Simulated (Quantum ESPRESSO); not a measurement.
# 1T-HfS2, 1 layer, rectangular cell: a series in strain along the second axis, part 3 of 8

Aim: how the results for 1T-HfS2, 1 layer, rectangular cell change with strain along the second axis.

Quantum ESPRESSO 7.5; plane-wave DFT, PBE, GBRV ultrasoft pseudopotentials.

So far. Step 2 (Relaxing cell and ions of the reference):  The last row is no step: it is a fresh SCF in the final cell with a new plane-wave basis, +1 meV from the row before. Step 3 (Relaxing the ions, -4 %): The relaxation lowers the energy by 6 meV an atom.

## 4. Ground state, -4 %

The self-consistent run of this member.

Contents of m0.scf.in:

```
&control
  prefix = 'm0.scf'
  outdir = './out'
  pseudo_dir = './pseudo'
  calculation = 'scf'
  tprnfor = .true.
/
&system
  ibrav = 0
  nat = 6
  ntyp = 2
  ecutwfc = 40
  ecutrho = 200
  occupations = 'smearing'
  smearing = 'fd'
  degauss = 0.002
  nbnd = 28
/
&electrons
  conv_thr = 1e-09
  mixing_beta = 0.4
  electron_maxstep = 120
  mixing_mode = 'plain'
/
ATOMIC_SPECIES
  S   32.0600  s_pbe_v1.4.uspp.F.UPF
  Hf  178.4900  hf_pbe_v1.uspp.F.UPF
CELL_PARAMETERS angstrom
  3.65470642900000 0.00000000000000 0.00000000000000
  0.00000000000000 6.07445248800000 0.00000000000000
  0.00000000000000 0.00000000000000 18.21215919100000
ATOMIC_POSITIONS crystal
  S   0.500000000000 0.163216676900 0.418932689700
  S   0.000000000000 0.663216682100 0.418932692500
  Hf  0.000000000000 0.000000000000 0.500000000000
  Hf  0.500000000000 0.500000000000 0.500000000000
  S   0.000000000000 0.336783317800 0.581067307500
  S   0.500000000000 0.836783323000 0.581067310300
K_POINTS automatic
  8 4 1 0 0 0
```

On the command line:

```
$ OMP_NUM_THREADS=1 mpirun -n 4 pw.x -nk 2 -in m0.scf.in > m0.scf.out
```

What it wrote:

```text
[banner, memory and clock lines left out]
Program PWSCF v.7.5 starts
[citation notice left out]

[...]
Message from routine setup:
[...]
bravais-lattice index     =            0
     lattice parameter (alat)  =       6.9064  a.u.
     unit-cell volume          =    2728.4605 (a.u.)^3
     number of atoms/cell      =            6
     number of atomic types    =            2
     number of electrons       =        48.00
     number of Kohn-Sham states=           28
     kinetic-energy cutoff     =      40.0000  Ry
     charge density cutoff     =     200.0000  Ry
     scf convergence threshold =      1.0E-09
     mixing beta               =       0.4000
     number of iterations used =            8  plain     mixing
     Exchange-correlation= SLA  PW   PBE  PBE
                           (   1   4   3   4   0   0   0)

[...]
PseudoPot. # 1 for S  read from file:
     ./pseudo/s_pbe_v1.4.uspp.F.UPF
     Pseudo is Ultrasoft + core correction, Zval =  6.0
     Generated by new atomic code, or converted to UPF format
     Using radial grid of  907 points,  6 beta functions with:
                l(1) =   0
                l(2) =   0
                l(3) =   1
                l(4) =   1
                l(5) =   2
                l(6) =   2
     Q(r) pseudized with  8 coefficients,  rinner =    1.300   1.300   1.300
                                                       1.300   1.300

     PseudoPot. # 2 for Hf read from file:
     ./pseudo/hf_pbe_v1.uspp.F.UPF
     Pseudo is Ultrasoft + core correction, Zval = 12.0
     Generated by new atomic code, or converted to UPF format
     Using radial grid of  921 points,  8 beta functions with:
                l(1) =   0
                l(2) =   0
                l(3) =   0
                l(4) =   1
                l(5) =   1
                l(6) =   2
                l(7) =   2
                l(8) =   3
     Q(r) pseudized with  6 coefficients,  rinner =    1.200   1.200   1.200
                                                       1.200   1.200   1.200
                                                       1.200

     atomic species   valence    mass     pseudopotential
     S                 6.00    32.06000     S ( 1.00)
     Hf               12.00   178.49000     Hf( 1.00)

      4 Sym. Ops., with inversion, found

[...]
number of k points=    15  Fermi-Dirac smearing, width (Ry)=  0.0020
[...]
Dense  grid:   130351 G-vectors     FFT dimensions: (  32,  54, 160)

     Smooth grid:    93147 G-vectors     FFT dimensions: (  27,  48, 144)

     Check: negative core charge=   -0.000015

     Initial potential from superposition of free atoms

     starting charge      43.9998, renormalised to      48.0000

     negative rho (up, down):  2.357E-01 0.000E+00
     Starting wfcs are   42 randomized atomic wfcs

     per-process dynamical memory:    80.2 Mb

     Self-consistent Calculation

     iteration #  1     ecut=    40.00 Ry     beta= 0.40
     Davidson diagonalization with overlap
     ethr =  1.00E-02,  avg # of iterations =  3.3

     negative rho (up, down):  2.272E-01 0.000E+00

     total energy              =    -414.87198814 Ry
     estimated scf accuracy    <       2.08967493 Ry

     iteration #  2     ecut=    40.00 Ry     beta= 0.40
[...]
negative rho (up, down):  2.259E-01 0.000E+00

[...]
total energy              =    -414.93652100 Ry
     estimated scf accuracy    <       0.41257213 Ry

     iteration #  3     ecut=    40.00 Ry     beta= 0.40
[...]
negative rho (up, down):  2.271E-01 0.000E+00

[...]
total energy              =    -415.00011643 Ry
     estimated scf accuracy    <       0.04709437 Ry

     iteration #  4     ecut=    40.00 Ry     beta= 0.40
[...]
negative rho (up, down):  2.291E-01 0.000E+00

[...]
total energy              =    -415.01113297 Ry
     estimated scf accuracy    <       0.01382031 Ry

     iteration #  5     ecut=    40.00 Ry     beta= 0.40
[...]
negative rho (up, down):  2.290E-01 0.000E+00

[...]
total energy              =    -415.01315138 Ry
     estimated scf accuracy    <       0.00550477 Ry

     iteration #  6     ecut=    40.00 Ry     beta= 0.40
[...]
negative rho (up, down):  2.296E-01 0.000E+00

[...]
total energy              =    -415.01462712 Ry
     estimated scf accuracy    <       0.00065358 Ry

[...]
iteration # 10     ecut=    40.00 Ry     beta= 0.40
[...]
negative rho (up, down):  2.296E-01 0.000E+00

[...]
total energy              =    -415.01471646 Ry
     estimated scf accuracy    <       0.00000018 Ry

     iteration # 11     ecut=    40.00 Ry     beta= 0.40
[...]
negative rho (up, down):  2.296E-01 0.000E+00

[...]
total energy              =    -415.01471655 Ry
     estimated scf accuracy    <       0.00000003 Ry

     iteration # 12     ecut=    40.00 Ry     beta= 0.40
[...]
negative rho (up, down):  2.296E-01 0.000E+00

[...]
total energy              =    -415.01471655 Ry
     estimated scf accuracy    <          6.8E-09 Ry

     iteration # 13     ecut=    40.00 Ry     beta= 0.40
[...]
negative rho (up, down):  2.296E-01 0.000E+00

[...]
End of self-consistent calculation

          k = 0.0000 0.0000 0.0000 ( 11635 PWs)   bands (ev):

   -63.7222 -63.7131 -32.5108 -32.3937 -32.3424 -32.3424 -32.2817 -32.2722
   -14.7669 -13.5876 -13.3866 -13.0091  -6.6396  -6.0641  -4.9204  -4.4955
    -4.4393  -4.2905  -4.2244  -3.1095  -3.0456  -2.8659  -1.9094  -1.6842
    -0.6694   0.0939   0.4458   0.8650

          k = 0.0000 0.1504 0.0000 ( 11649 PWs)   bands (ev):

   -63.7209 -63.7144 -32.4774 -32.3874 -32.3493 -32.3336 -32.3068 -32.2907
   -14.5724 -13.6514 -13.3884 -13.2253  -6.1423  -5.8438  -5.1159  -4.6899
    -4.4100  -4.3622  -4.2861  -3.0518  -2.9668  -2.7084  -2.4865  -2.3509
    -0.5416   0.3123   0.6418   1.1672

[...]
the Fermi energy is    -1.2129 ev

!    total energy              =    -415.01471655 Ry
     estimated scf accuracy    <          3.6E-10 Ry
     smearing contrib. (-TS)   =      -0.00000000 Ry
     internal energy E=F+TS    =    -415.01471655 Ry

     The total energy is F=E-TS. E is the sum of the following terms:
     one-electron contribution =   -1310.65262030 Ry
     hartree contribution      =     655.11258129 Ry
     xc contribution           =    -185.34345926 Ry
     ewald contribution        =     425.86878172 Ry

     convergence has been achieved in  13 iterations

     negative rho (up, down):  2.296E-01 0.000E+00

     Forces acting on atoms (cartesian axes, Ry/au):

     atom    1 type  1   force =     0.00000000   -0.00003394    0.00017825
     atom    2 type  1   force =     0.00000000   -0.00003383    0.00017806
     atom    3 type  2   force =     0.00000000    0.00000000    0.00000000
     atom    4 type  2   force =     0.00000000    0.00000000    0.00000000
     atom    5 type  1   force =     0.00000000    0.00003383   -0.00017806
     atom    6 type  1   force =     0.00000000    0.00003394   -0.00017825

     Total force =     0.000363     Total SCF correction =     0.000020

[...]
```

Wall time 51 s (4 MPI ranks of Arm Neoverse V1, shared host); peak memory 1 GiB; 3.4 min of CPU time.

Numbers from this step:

```
free energy                          : -5646.5629 eV
Fermi energy                         : -1.213 eV
valence top, on the run's zero       : -1.684 eV
conduction bottom, on the run's zero : -0.7214 eV
gap by band count                    : 0.9628 eV
```

## 5. Electrostatic potential, -4 %

plot_num = 11 writes the bare and Hartree potential, from which vacuum levels or, in a crystal, the mean potential are read.

Contents of m0.pot.in:

```
&inputpp
  prefix = 'm0.scf'
  outdir = './out'
  filplot = 'm0.pot.dat'
  plot_num = 11
/
```

On the command line:

```
$ OMP_NUM_THREADS=1 mpirun -n 4 pp.x -in m0.pot.in > m0.pot.out
```

What it wrote:

```text
[banner, memory and clock lines left out]
Program POST-PROC v.7.5 starts

          URL

     ./out/m0.scf.save/

     IMPORTANT: XC functional enforced from input :
     Exchange-correlation= PBE
                           (   1   4   3   4   0   0   0)
     Any further DFT definition will be discarded
     Please, verify this is what you really want

     Check: negative core charge=   -0.000015

     negative rho (up, down):  2.296E-01 0.000E+00

     Calling punch_plot, plot_num =  11
     Writing data to file  m0.pot.dat
     Message from routine chdens:
     namelist plot not found or invalid, exiting
```

The job ended after 1.4 s (4 MPI ranks; peak memory 0.23 GiB).

Read from the output:

```
slope of the potential above                                          : 2.70e-5 eV/Å
upper vacuum line continued to the top atoms, over the valence top    : 6.169 eV
slope of the potential below                                          : -1.44e-5 eV/Å
lower vacuum line continued to the bottom atoms, over the valence top : 6.169 eV
vacuum level at the upper face over the valence top of the mesh       : 6.169 eV
vacuum level at the lower face over the valence top of the mesh       : 6.169 eV
```

Electrostatic potential energy of an electron; zero at the highest filled level of the SCF mesh. Table of potential energy, planar mean by z:

```
z (Å)  potential energy, planar mean (eV)
    0                                6.17
    1                                6.17
    2                                6.17
    3                                6.17
    4                                6.17
    5                                6.16
    6                                5.93
    7                               0.587
    8                               -7.75
    9                               -5.35
   10                               -5.85
   11                               -3.62
   12                                5.70
   13                                6.15
   14                                6.17
   15                                6.17
   16                                6.17
   17                                6.17
   18                                6.17
```

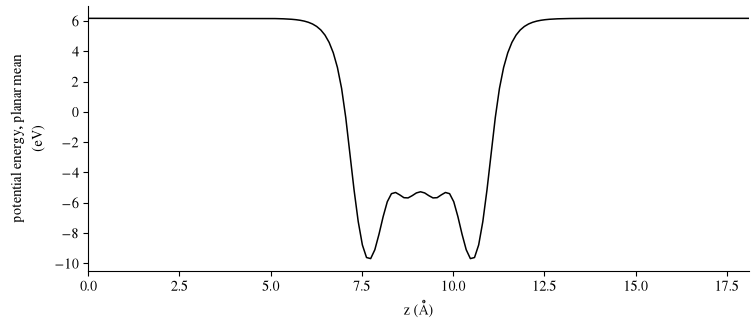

Potential energy, planar mean against z.

[end of part 3 of 8]

[Logs are printed without paths, hosts, clocks, repeated set-up lines and the standing remarks that a program may print on its own settings, such as how far it seeks lower states.]

[Hosts, paths, dates, database ids (printed as entryN), source tags and the programs' standing remarks are cut or masked in the printed files.]

[Maps of the electrostatic potential energy from the unnamed code leave out the sawtooth potential of an applied field or a dipole correction, so their vacuum need not be flat; planar profiles and work functions include it.]
